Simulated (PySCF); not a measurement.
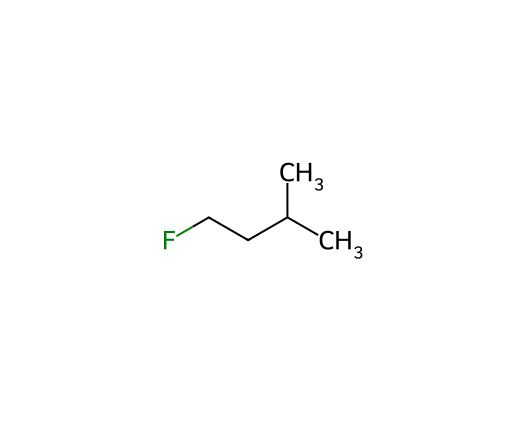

Structural formula above. Computed geometry: PBE0-D3(BJ)/def2-SVP optimisation. No frequency run is at hand to confirm it as a minimum.

What does the molecule look like in three dimensions?

Formula C₅H₁₁F. SMILES: `CC(C)CCF`. It has no ring. Among its groups: C–F bond. This geometry has C1 symmetry. Coordination: 5 C tetrahedral.

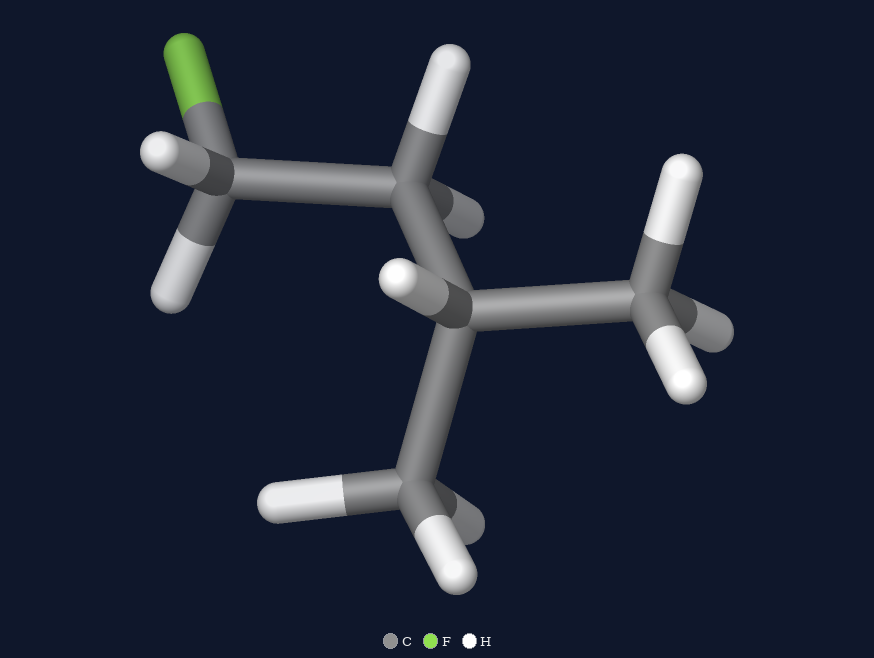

The PBE0-D3(BJ)/def2-SVP geometry optimisation behind this (17 atoms in its input) took 43 s (wall time) on one thread (processor not recorded).
